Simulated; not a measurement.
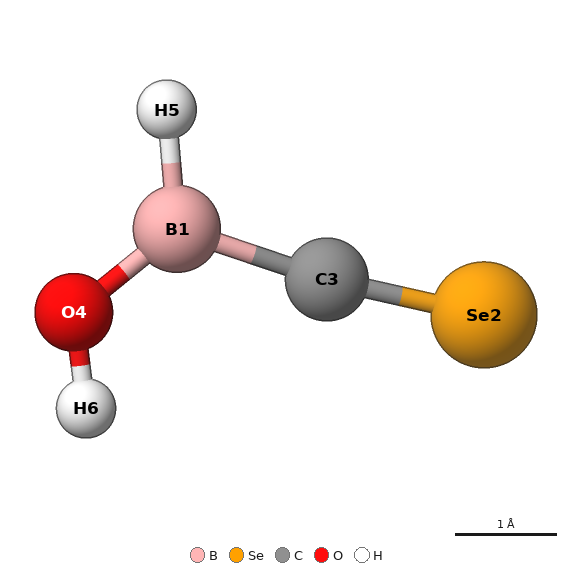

State: charge +1, singlet. The geometry was computed by an optimisation with PBE0-D4/def2-TZVP. No frequency run is at hand to confirm it as a minimum.

Which atoms are bonded, and how long are the bonds?

| bond | length (Å) |
| --- | --- |
| B1–C3 | 1.591 |
| B1–O4 | 1.317 |
| B1–H5 | 1.191 |
| Se2–C3 | 1.619 |
| O4–H6 | 0.964 |

Time and hardware: the PBE0-D4/def2-TZVP run behind this (6 atoms in its input) took 10 s (wall time) on 2 threads of AMD EPYC 9R45. The host was shared with other jobs. The program was a development build.
